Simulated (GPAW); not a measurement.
# GeS: electron bands

A single layer of GeS with a rectangular cell, 2.4 Å from its lowest to its highest nuclei; a = 3.931 Å and b = 3.720 Å in the plane. These bands were taken from an LDA calculation by GPAW (a plane-wave cutoff of 450 eV). Dots are the computed points. Zero is the top of the valence band.

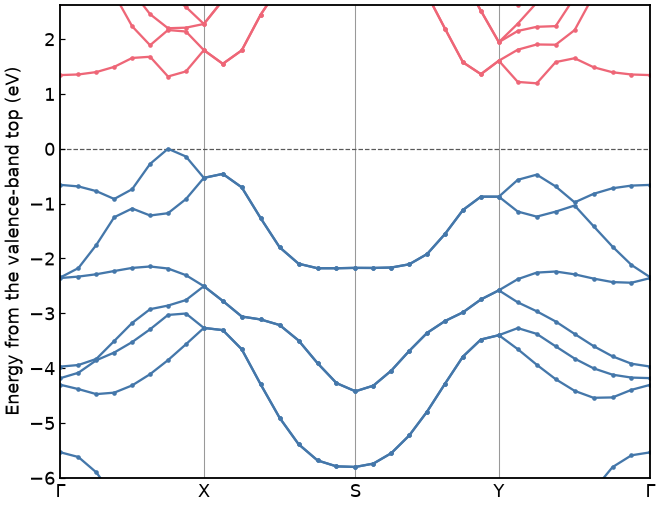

**Where on the path does the valence band peak?** Between X and Γ (about 25 % of the way from X).

**Where does the lowest empty state lie?** Between Y and Γ (about 25 % of the way from Y).

**Is the gap on this path direct, and how large is it?** Indirect, 1.19 eV; the smallest vertical gap is 1.32 eV.

LDA as a rule gives too small a gap, so the measured one is probably larger. Spin–orbit coupling isn't included.

Measured cost of this study's runs, whether or not they are used above (GPAW, LDA, GeS, 4 atoms, cutoff 450 eV), all on 4 MPI ranks of Arm Neoverse V1, shared host:

| run | k-mesh | wall time |
| --- | --- | --- |
| SCF | 8×10×1 | 12 s |
| bands | – | 12 s |

Each time is that of one step. Some steps read the files of earlier runs, which need not all be listed here.
